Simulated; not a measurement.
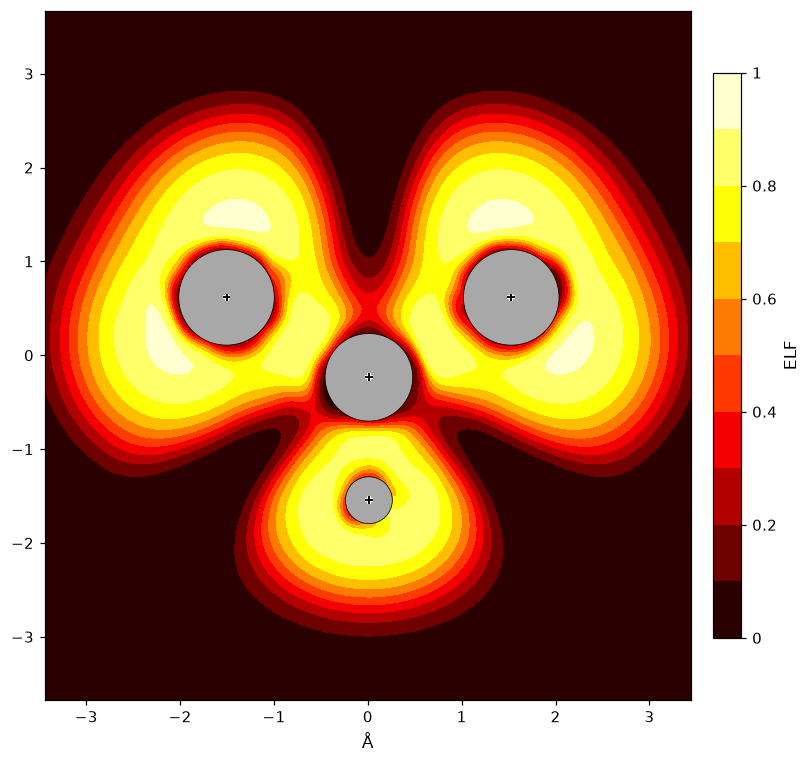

The ELF on a plane through atoms (crosses mark nuclei in the plane; grey discs cover the cores).

Method: RKS PBE0-D4/def2-TZVPP.

Candidates:
A. BCl$_{2}$F···SiH$_{4}$
B. F$_{3}$HOSi···H$_{2}$
C. C$_{2}$H$_{10}$NSi···Cl

### Which system is this?

Candidate A: BCl$_{2}$F···SiH$_{4}$ on the plane of atoms Cl3, B1 and Cl4, which holds B, Cl and F. B–F (1.31 Å): the ELF peaks at about 0.85 between the atoms (a polar covalent bond). B–Cl (1.74 Å): the ELF peaks at about 0.90 between the atoms; a shared but strongly polarised pair.

Timing: 3 timed runs behind this (PBE0-D4/def2-TZVPP) took 2.4 to 7 s of wall time each, on 4 to 8 threads of Arm Neoverse V2 or Intel Xeon at 2.5 GHz. Shared hosts; development build.
